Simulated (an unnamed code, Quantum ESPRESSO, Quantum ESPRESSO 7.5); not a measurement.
**Ballistic transmission: Rh chain with one atom pushed 0.5 Å aside at constant bond length**

Wanted: the transmission near the Fermi level and the conductance of this junction: Rh chain with one atom pushed 0.5 Å aside at constant bond length.

Program: Quantum ESPRESSO 7.5. Level of theory: plane-wave DFT, PBEsol, GBRV ultrasoft pseudopotentials (cross-check by the unnamed code with PAW datasets). Results are calculated unless marked as measured.

## 1. The starting structure

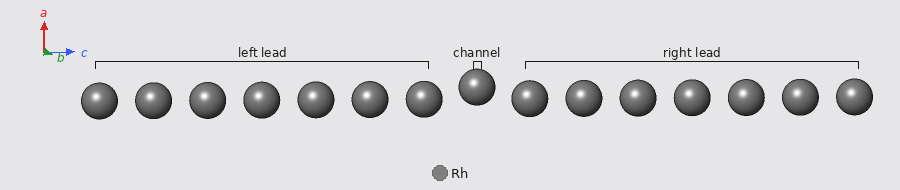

The cell as given, from the side, with the c axis across the page (rhodium grey).

The cell holds 15 atoms: 15 Rh. Its edges and angles: a = 7.500 Å, b = 7.500 Å, c = 34.390 Å, α = 90.0°, β = 90.0°, γ = 90.0°. Regions: left lead, 7 atoms (7 Rh); channel, 1 atom (1 Rh); right lead, 7 atoms (7 Rh). Vacuum lies along a and b. The structure is stacked along c, and the current runs across the ab planes.

## 2. Self-consistent run

One periodic cell holds a stretch of lead, the junction and more lead; the atoms stay as built.

Contents of scf.in:

```
&control
  prefix = 'scf'
  outdir = './out'
  pseudo_dir = './pseudo'
  calculation = 'scf'
  tprnfor = .true.
/
&system
  ibrav = 0
  nat = 15
  ntyp = 1
  ecutwfc = 34
  ecutrho = 170
  occupations = 'smearing'
  smearing = 'mv'
  degauss = 0.01
/
&electrons
  conv_thr = 1e-07
  mixing_beta = 0.25
  electron_maxstep = 120
  mixing_mode = 'local-TF'
/
ATOMIC_SPECIES
  Rh  102.9055  rh_pbesol_v1.4.uspp.F.UPF
CELL_PARAMETERS angstrom
  7.50000000000000 0.00000000000000 0.00000000000000
  0.00000000000000 7.50000000000000 0.00000000000000
  0.00000000000000 0.00000000000000 34.38998886412872
ATOMIC_POSITIONS crystal
  Rh  0.500000000000 0.500000000000 0.000000000000
  Rh  0.500000000000 0.500000000000 0.066879928606
  Rh  0.500000000000 0.500000000000 0.133759857212
  Rh  0.500000000000 0.500000000000 0.200639785819
  Rh  0.500000000000 0.500000000000 0.267519714425
  Rh  0.500000000000 0.500000000000 0.334399643031
  Rh  0.500000000000 0.500000000000 0.401279571637
  Rh  0.566666667000 0.500000000000 0.466560035697
  Rh  0.500000000000 0.500000000000 0.531840499757
  Rh  0.500000000000 0.500000000000 0.598720428363
  Rh  0.500000000000 0.500000000000 0.665600356969
  Rh  0.500000000000 0.500000000000 0.732480285575
  Rh  0.500000000000 0.500000000000 0.799360214181
  Rh  0.500000000000 0.500000000000 0.866240142788
  Rh  0.500000000000 0.500000000000 0.933120071394
K_POINTS automatic
  1 1 3 0 0 0
```

On the command line:

```
$ OMP_NUM_THREADS=1 mpirun -n 4 pw.x -nk 1 -in scf.in > scf.out
```

Output:

```text
Program PWSCF v.7.5 starts
[citation notice left out]

     Parallel version (MPI & OpenMP), running on       4 processor cores
     Number of MPI processes:                 4
     Threads/MPI process:                     1

     MPI processes distributed on     1 nodes
[...]
Current dimensions of program PWSCF are:
     Max number of different atomic species (ntypx) = 10
     Max number of k-points (npk) =  40000
     Max angular momentum in pseudopotentials (lmaxx) =  4
     Message from routine setup:
     using ibrav=0 with symmetry is DISCOURAGED, use correct ibrav instead

     R & G space division:  proc/nbgrp/npool/nimage =       4
     Subspace diagonalization in iterative solution of the eigenvalue problem:
     a serial algorithm will be used

     Parallelization info
     --------------------
     sticks:   dense  smooth     PW     G-vecs:    dense   smooth      PW
     Min         677     544    138               122141    87396   11138
     Max         678     545    139               122166    87411   11151
     Sum        2709    2177    553               488593   349609   44577

     Using Slab Decomposition

     bravais-lattice index     =            0
     lattice parameter (alat)  =      14.1729  a.u.
     unit-cell volume          =   13054.2271 (a.u.)^3
     number of atoms/cell      =           15
     number of atomic types    =            1
     number of electrons       =       225.00
     number of Kohn-Sham states=          136
     kinetic-energy cutoff     =      34.0000  Ry
     charge density cutoff     =     170.0000  Ry
     scf convergence threshold =      1.0E-07
     mixing beta               =       0.2500
     number of iterations used =            8  local-TF  mixing
     Exchange-correlation= SLA  PW   PSX  PSC
                           (   1   4  10   8   0   0   0)

     celldm(1)=  14.172946  celldm(2)=   0.000000  celldm(3)=   0.000000
     celldm(4)=   0.000000  celldm(5)=   0.000000  celldm(6)=   0.000000

     crystal axes: (cart. coord. in units of alat)
               a(1) = (   1.000000   0.000000   0.000000 )
               a(2) = (   0.000000   1.000000   0.000000 )
               a(3) = (   0.000000   0.000000   4.585332 )

     reciprocal axes: (cart. coord. in units 2 pi/alat)
               b(1) = (  1.000000  0.000000  0.000000 )
               b(2) = (  0.000000  1.000000  0.000000 )
               b(3) = (  0.000000  0.000000  0.218087 )

     PseudoPot. # 1 for Rh read from file:
     ./pseudo/rh_pbesol_v1.4.uspp.F.UPF
     Pseudo is Ultrasoft + core correction, Zval = 15.0
     Generated by new atomic code, or converted to UPF format
     Using radial grid of  969 points,  7 beta functions with:
                l(1) =   0
                l(2) =   0
                l(3) =   1
                l(4) =   1
                l(5) =   2
                l(6) =   2
                l(7) =   2
     Q(r) pseudized with  8 coefficients,  rinner =    1.200   1.200   1.200
                                                       1.200   1.200

     atomic species   valence    mass     pseudopotential
     Rh               15.00   102.90550     Rh( 1.00)

      2 Sym. Ops. (no inversion) found

   Cartesian axes

     site n.     atom                  positions (alat units)
         1        Rh     tau(   1) = (   0.5000000   0.5000000   0.0000000  )
         2        Rh     tau(   2) = (   0.5000000   0.5000000   0.3066667  )
         3        Rh     tau(   3) = (   0.5000000   0.5000000   0.6133333  )
         4        Rh     tau(   4) = (   0.5000000   0.5000000   0.9200000  )
         5        Rh     tau(   5) = (   0.5000000   0.5000000   1.2266667  )
         6        Rh     tau(   6) = (   0.5000000   0.5000000   1.5333333  )
         7        Rh     tau(   7) = (   0.5000000   0.5000000   1.8400000  )
         8        Rh     tau(   8) = (   0.5666667   0.5000000   2.1393326  )
         9        Rh     tau(   9) = (   0.5000000   0.5000000   2.4386652  )
        10        Rh     tau(  10) = (   0.5000000   0.5000000   2.7453318  )
        11        Rh     tau(  11) = (   0.5000000   0.5000000   3.0519985  )
        12        Rh     tau(  12) = (   0.5000000   0.5000000   3.3586652  )
        13        Rh     tau(  13) = (   0.5000000   0.5000000   3.6653318  )
        14        Rh     tau(  14) = (   0.5000000   0.5000000   3.9719985  )
        15        Rh     tau(  15) = (   0.5000000   0.5000000   4.2786652  )

     number of k points=     2  Marzari-Vanderbilt smearing, width (Ry)=  0.0100
                       cart. coord. in units 2pi/alat
        k(    1) = (   0.0000000   0.0000000   0.0000000), wk =   0.6666667
        k(    2) = (   0.0000000   0.0000000   0.0726956), wk =   1.3333333

     Dense  grid:   488593 G-vectors     FFT dimensions: (  60,  60, 270)

     Smooth grid:   349609 G-vectors     FFT dimensions: (  54,  54, 243)

     Estimated max dynamical RAM per process >     817.91 MB

     Estimated total dynamical RAM >       3.19 GB

     Initial potential from superposition of free atoms

     starting charge     217.4987, renormalised to     225.0000

     negative rho (up, down):  7.855E-01 0.000E+00
     Starting wfcs are  180 randomized atomic wfcs

     total cpu time spent up to now is        5.4 secs

     per-process dynamical memory:   179.2 Mb

     Self-consistent Calculation

     iteration #  1     ecut=    34.00 Ry     beta= 0.25
     Davidson diagonalization with overlap
     ethr =  1.00E-02,  avg # of iterations =  2.0

     negative rho (up, down):  8.440E-01 0.000E+00

     total cpu time spent up to now is       14.9 secs

     total energy              =   -2564.06282472 Ry
     estimated scf accuracy    <      10.47706600 Ry

     iteration #  2     ecut=    34.00 Ry     beta= 0.25
[...]
negative rho (up, down):  1.356E+00 0.000E+00

[...]
total energy              =   -2561.52025262 Ry
     estimated scf accuracy    <       6.00414021 Ry

     iteration #  3     ecut=    34.00 Ry     beta= 0.25
[...]
negative rho (up, down):  1.204E+00 0.000E+00

[...]
total energy              =   -2562.97027135 Ry
     estimated scf accuracy    <       0.75620162 Ry

     iteration #  4     ecut=    34.00 Ry     beta= 0.25
[...]
negative rho (up, down):  1.062E+00 0.000E+00

[...]
total energy              =   -2562.95522431 Ry
     estimated scf accuracy    <       0.19004898 Ry

     iteration #  5     ecut=    34.00 Ry     beta= 0.25
[...]
negative rho (up, down):  7.930E-01 0.000E+00

[...]
total energy              =   -2562.94959993 Ry
     estimated scf accuracy    <       0.00134463 Ry

     iteration # 12     ecut=    34.00 Ry     beta= 0.25
[...]
negative rho (up, down):  7.842E-01 0.000E+00

[...]
total energy              =   -2562.94976621 Ry
     estimated scf accuracy    <       0.00569841 Ry

     iteration # 13     ecut=    34.00 Ry     beta= 0.25
[...]
negative rho (up, down):  7.703E-01 0.000E+00

[...]
total energy              =   -2562.94957250 Ry
     estimated scf accuracy    <       0.00029219 Ry

     iteration # 14     ecut=    34.00 Ry     beta= 0.25
[...]
negative rho (up, down):  7.644E-01 0.000E+00

[...]
total energy              =   -2562.94948011 Ry
     estimated scf accuracy    <       0.00014054 Ry

     iteration # 15     ecut=    34.00 Ry     beta= 0.25
[...]
negative rho (up, down):  7.614E-01 0.000E+00

[...]
total energy              =   -2562.94945133 Ry
     estimated scf accuracy    <       0.00003504 Ry

     iteration # 16     ecut=    34.00 Ry     beta= 0.25
[...]
negative rho (up, down):  7.606E-01 0.000E+00

[...]
total energy              =   -2562.94946293 Ry
     estimated scf accuracy    <       0.00001039 Ry

     iteration # 17     ecut=    34.00 Ry     beta= 0.25
[...]
negative rho (up, down):  7.603E-01 0.000E+00

[...]
total energy              =   -2562.94947808 Ry
     estimated scf accuracy    <       0.00000542 Ry

     iteration # 18     ecut=    34.00 Ry     beta= 0.25
[...]
negative rho (up, down):  7.603E-01 0.000E+00

[...]
total energy              =   -2562.94948119 Ry
     estimated scf accuracy    <       0.00000210 Ry

     iteration # 19     ecut=    34.00 Ry     beta= 0.25
[...]
negative rho (up, down):  7.603E-01 0.000E+00

[...]
total energy              =   -2562.94948166 Ry
     estimated scf accuracy    <       0.00000044 Ry

     iteration # 20     ecut=    34.00 Ry     beta= 0.25
[...]
negative rho (up, down):  7.603E-01 0.000E+00

[...]
total energy              =   -2562.94948185 Ry
     estimated scf accuracy    <       0.00000040 Ry

     iteration # 21     ecut=    34.00 Ry     beta= 0.25
[...]
negative rho (up, down):  7.603E-01 0.000E+00

[...]
total energy              =   -2562.94948190 Ry
     estimated scf accuracy    <       0.00000021 Ry

     iteration # 22     ecut=    34.00 Ry     beta= 0.25
[...]
negative rho (up, down):  7.603E-01 0.000E+00

[...]
End of self-consistent calculation

          k = 0.0000 0.0000 0.0000 ( 43673 PWs)   bands (ev):

   -49.8234 -49.8208 -49.6920 -49.6908 -49.4555 -49.4408 -49.1328 -49.1282
   -48.7929 -48.7855 -48.4887 -48.4756 -48.2754 -48.2573 -48.1857 -47.9903
   -47.9844 -47.9294 -47.9277 -47.9215 -47.9210 -47.9054 -47.9036 -47.8993
   -47.8929 -47.8720 -47.8715 -47.8692 -47.8666 -47.8409 -47.8365 -47.8254
   -47.8232 -47.8002 -47.7978 -47.7819 -47.7800 -47.7635 -47.7605 -47.7434
   -47.7422 -47.7335 -47.7330 -47.7311 -47.7310  -8.0252  -7.7890  -7.6971
    -7.0360  -6.9322  -6.2103  -6.2056  -6.1938  -6.1457  -6.0162  -5.9941
    -5.9303  -5.9212  -5.7496  -5.7028  -5.4071  -5.3892  -5.3084  -5.2261
    -4.7683  -4.7567  -4.6676  -4.6520  -4.2141  -4.2063  -3.8353  -3.8220
    -3.7908  -3.7810  -3.7795  -3.7630  -3.7282  -3.7145  -3.7109  -3.7003
    -3.5892  -3.5877  -3.5844  -3.5835  -3.5024  -3.4141  -3.4018  -3.3982
    -3.3965  -3.3913  -3.3845  -3.1973  -3.1927  -3.1719  -3.1716  -3.0967
    -3.0923  -3.0892  -3.0804  -3.0062  -2.9468  -2.9466  -2.9372  -2.8256
    -2.7882  -2.7684  -2.7450  -2.6875  -2.6848  -2.6678  -2.6398  -2.6327
    -2.5963  -2.5793  -2.5471  -2.5448  -2.5368  -2.1636  -2.1464  -1.8855
    -1.8682  -1.8249  -1.8151  -1.7199  -1.6838  -1.6363  -1.6119  -1.4603
    -1.4224  -0.3799  -0.3288   0.6998   0.7090   1.0153   1.0233   1.0566

          k = 0.0000 0.0000 0.0727 ( 43732 PWs)   bands (ev):

   -49.8380 -49.7930 -49.7489 -49.6223 -49.5386 -49.3481 -49.2415 -49.0168
   -48.9027 -48.6800 -48.5773 -48.3986 -48.3254 -48.2245 -48.1928 -47.9903
   -47.9844 -47.9291 -47.9278 -47.9213 -47.9196 -47.9102 -47.9057 -47.8926
   -47.8890 -47.8821 -47.8793 -47.8603 -47.8588 -47.8443 -47.8440 -47.8213
   -47.8193 -47.8015 -47.8009 -47.7797 -47.7795 -47.7640 -47.7600 -47.7427
   -47.7423 -47.7345 -47.7333 -47.7321 -47.7317  -8.0026  -7.8873  -7.5436
    -7.2785  -6.6574  -6.3184  -6.2323  -6.2022  -6.1389  -6.0988  -6.0471
    -5.9378  -5.7758  -5.7724  -5.6000  -5.5305  -5.4225  -5.1724  -5.0948
    -4.9521  -4.9252  -4.5940  -4.4254  -4.3786  -4.0886  -4.0859  -3.8290
    -3.7854  -3.7791  -3.7651  -3.7585  -3.7123  -3.7058  -3.6609  -3.6534
    -3.5761  -3.5680  -3.4988  -3.4849  -3.4839  -3.4598  -3.4545  -3.4518
    -3.3965  -3.3232  -3.2934  -3.2865  -3.2711  -3.2522  -3.2152  -3.1238
    -3.0778  -3.0777  -3.0579  -2.9598  -2.9325  -2.9151  -2.8811  -2.8750
    -2.7957  -2.7949  -2.7584  -2.7447  -2.7222  -2.6910  -2.6692  -2.6637
    -2.6371  -2.6342  -2.4255  -2.3866  -2.3108  -2.2832  -2.1019  -2.0687
    -2.0087  -1.9259  -1.7573  -1.6919  -1.6259  -1.6244  -1.4768  -1.4721
    -1.2889  -0.8507   0.1825   0.6953   0.7543   0.7789   0.8794   0.9198

     the Fermi energy is    -2.6057 ev

!    total energy              =   -2562.94948190 Ry
     estimated scf accuracy    <       0.00000007 Ry
     smearing contrib. (-TS)   =       0.00228670 Ry
     internal energy E=F+TS    =   -2562.95176860 Ry

     The total energy is F=E-TS. E is the sum of the following terms:
     one-electron contribution =   -3506.53370819 Ry
     hartree contribution      =    1767.59616456 Ry
     xc contribution           =    -443.42761856 Ry
     ewald contribution        =    -380.58660640 Ry

     convergence has been achieved in  22 iterations

     negative rho (up, down):  7.603E-01 0.000E+00

     Forces acting on atoms (cartesian axes, Ry/au):

     atom    1 type  1   force =    -0.00049160    0.00000000    0.00149305
     atom    2 type  1   force =     0.00105331    0.00000000    0.00211585
     atom    3 type  1   force =    -0.00054850    0.00000000   -0.00211422
     atom    4 type  1   force =     0.00029694    0.00000000   -0.00264492
     atom    5 type  1   force =    -0.00285553    0.00000000    0.00269156
     atom    6 type  1   force =     0.00998401    0.00000000    0.00637454
     atom    7 type  1   force =    -0.00950364    0.00000000   -0.00469539
     atom    8 type  1   force =     0.00413365    0.00000000    0.00000424
     atom    9 type  1   force =    -0.00950565    0.00000000    0.00469997
     atom   10 type  1   force =     0.00998437    0.00000000   -0.00637202
     atom   11 type  1   force =    -0.00285601    0.00000000   -0.00269789
     atom   12 type  1   force =     0.00029637    0.00000000    0.00263519
     atom   13 type  1   force =    -0.00054810    0.00000000    0.00210857
     atom   14 type  1   force =     0.00105249    0.00000000   -0.00211250
     atom   15 type  1   force =    -0.00049211    0.00000000   -0.00148603

     Total force =     0.024353     Total SCF correction =     0.000745

[...]
=------------------------------------------------------------------------------=
   JOB DONE.
=------------------------------------------------------------------------------=
```

The job ended after 3.5 min (4 MPI ranks of AMD EPYC 7B13 (Zen 3), shared host; peak memory 3.3 GiB).

Read from the output:

| Property | Result |
| --- | --- |
| free energy | -34870.7041 eV |
| Fermi energy | -2.606 eV |

The program's own clock; routines nest. Time by routine:

| routine | wall time (s) | calls |
| --- | --- | --- |
| PWSCF | 210.9 | 1 |
| electrons | 202.9 | 1 |
| c_bands | 111.2 | 22 |
| cegterg | 104.3 | 44 |
| h_psi | 59.61 | 154 |
| sum_band | 42.58 | 22 |
| fftw | 40.94 | 32204 |
| vloc_psi | 37.13 | 154 |
| newd | 28.78 | 23 |
| mix_rho | 18.83 | 22 |
| calbec | 17.29 | 206 |
| h_psi:calbec | 11.65 | 154 |
| s_psi | 9.42 | 154 |
| add_vuspsi | 9.25 | 154 |

The run needed 22 iterations to bring the estimated error under 1e-07 Ry; the largest force on any atom, held or free, is 0.30 eV/Å.

[end of part 1 of 4]

[Logs are printed without paths, hosts, clocks, repeated set-up lines and the standing remarks that a program may print on its own settings, such as how far it seeks lower states.]

[Hosts, paths, dates, database ids (printed as entryN), source tags and the programs' standing remarks are cut or masked in the printed files.]

[Maps of the electrostatic potential energy from the unnamed code leave out the sawtooth potential of an applied field or a dipole correction, so their vacuum need not be flat; planar profiles and work functions include it.]
